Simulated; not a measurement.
**C2H6GaNO: density, localisation and related maps**

```xyz
11

N     0.1464    0.6666    0.8140
C    -0.0916   -0.7579    0.9658
C    -0.2555   -1.4549   -0.1713
O    -0.2126   -0.9290   -1.3680
Ga    0.1097    0.9367   -1.2753
H     1.0398    0.9472    1.2068
H    -0.5700    1.2229    1.2706
H    -0.1266   -1.1899    1.9551
H    -0.4375   -2.5289   -0.1234
H    -1.1767    1.7784   -1.5827
H     1.5746    1.3087   -1.6917
```

Geometry: PBE0-D4/def2-TZVP.

The calculation used an electronic-structure code, RKS PBE0-D4/def2-TZVPP.

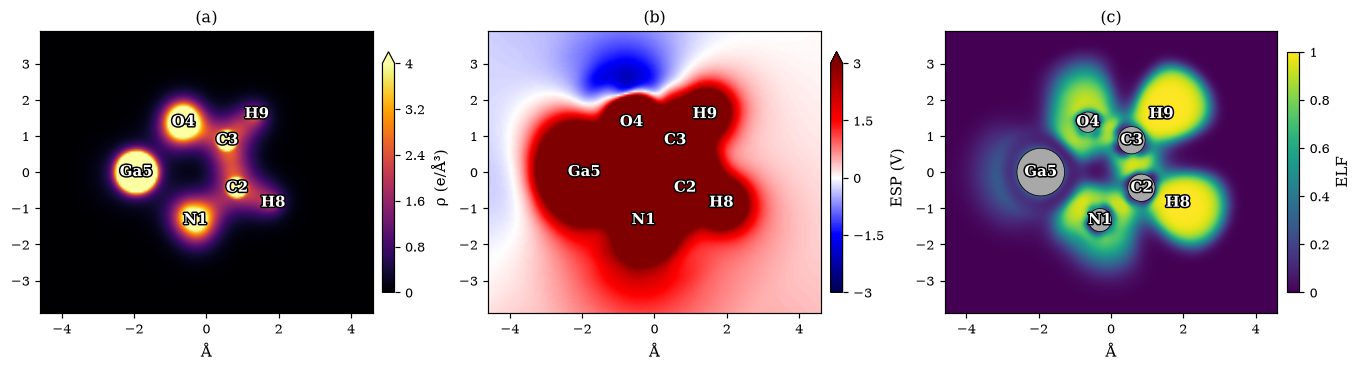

Figure 1. (a) total electron density; (b) molecular electrostatic potential; (c) ELF on the plane of atoms N1, C2 and H8. Grey discs cover the atomic cores in the ELF map.

What do the fields say about this system?

- The plane passes through N, C, O, Ga and H nuclei.
- C–O (1.31 Å): ρ is about 2.6 e/Å³ halfway; the ELF peaks at about 0.90 between the atoms: a polar covalent bond.
- C–C (1.34 Å): ρ is about 2.4 e/Å³ halfway; the ELF peaks at about 0.95 between the atoms (a multiple bond).
- C–N (1.45 Å): ρ at the midpoint is about 1.9 e/Å³; the ELF peaks at about 0.90 between the atoms (a shared electron pair).
- Ga–O (1.90 Å): the density is about 0.72 e/Å³ at the midpoint; the ELF peaks at about 0.85 in the valence shell of O, 0.6 Å from its nucleus, and is about 0.25 at the midpoint.
- Ga–N (2.11 Å): ρ is about 0.51 e/Å³ halfway; the ELF peaks at about 0.95 in the valence shell of N, 0.7 Å from its nucleus, and is about 0.35 at the midpoint.
- The ELF also peaks beside O4, away from the bonds: lone-pair regions.
- In this plane, outside the dense part of the molecule, the potential is most negative (−2.1 V) near O4.

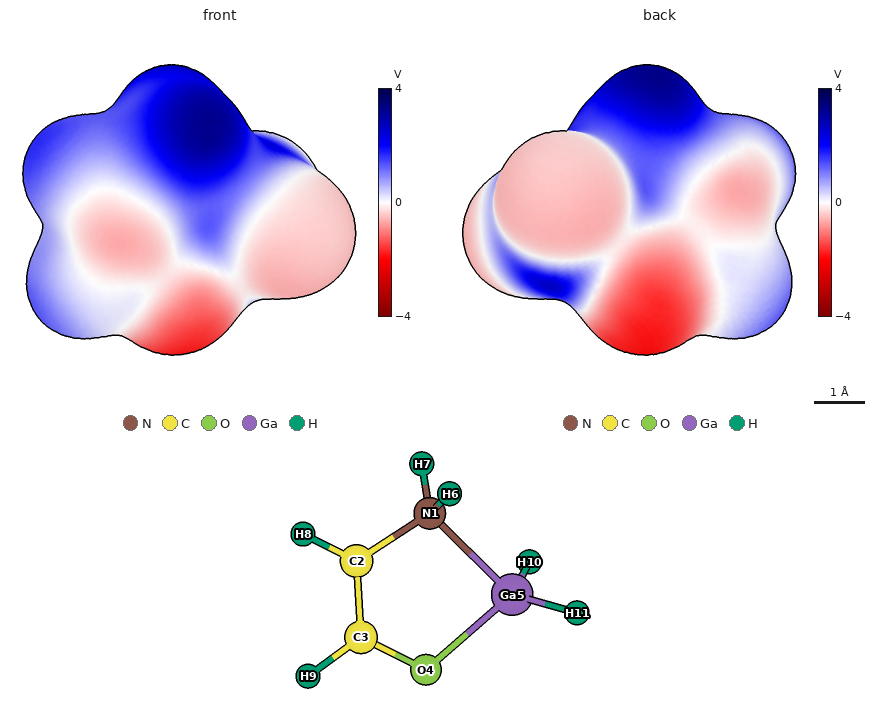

Figure 2. The molecular electrostatic potential painted on the density surface at 0.004 e/bohr³, seen from the front and from behind; the colour scale runs from red (negative) to blue (positive). The bare structure is drawn below in the same view.

Describe the electrostatic potential map.

The most negative region (about −1.9 V) lies over O4, the most positive (about +3.3 V) over H6 and H7. O4 is a likely acceptor of a hydrogen bond.

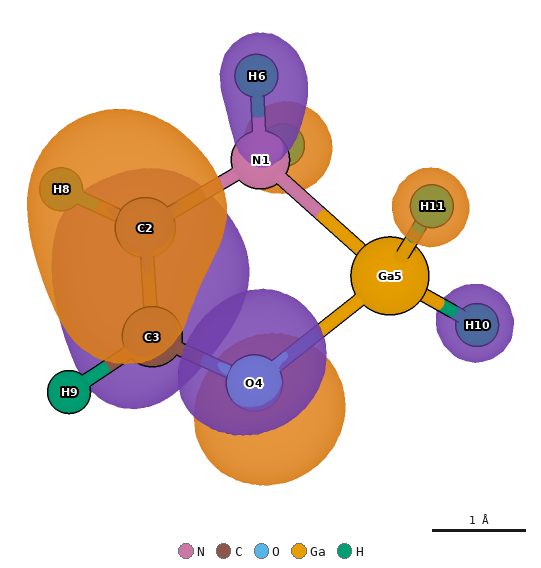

Figure 3. The HOMO at ±0.1 Å⁻³ᐟ² (orange and purple are the two phases), seen at a tilt.

What is the character of this orbital?

Its weight (Hirshfeld) is mainly on C2 (about 40 %), O4 (about 25 %) and C3 (about 15 %). Its energy is −6.31 eV.

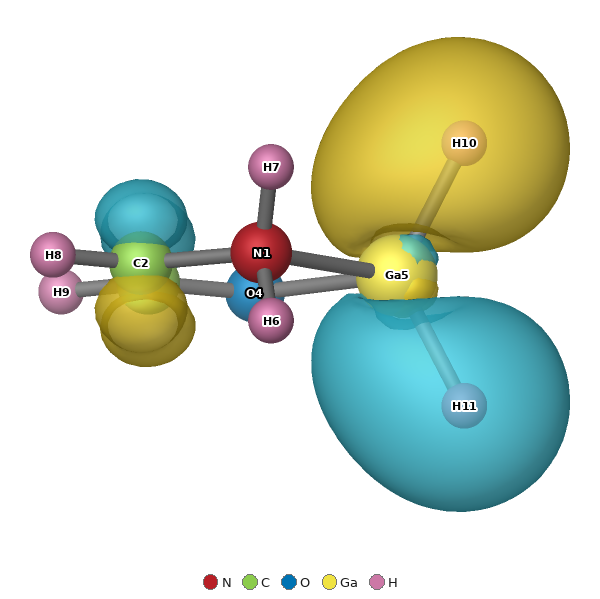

Figure 4. The HOMO−1 at ±0.1 Å⁻³ᐟ² (yellow and cyan are the two phases), seen from one side.

What is the character of this orbital?

It lies mainly on Ga5 (about 35 %), H10 (about 25 %) and H11 (about 25 %). Its energy is −8.15 eV.

Run time: the PBE0-D4/def2-TZVPP single point behind this (11 atoms in its input) took 2.2 s (wall time) on 4 threads of Intel Xeon 6975P-C. Launch command: `dft run in.yaml --threads 4 --pin off --events-out ev --progress --plain --max-ram 10444MiB`. The host was shared, so the time is rough. The program was a development build.
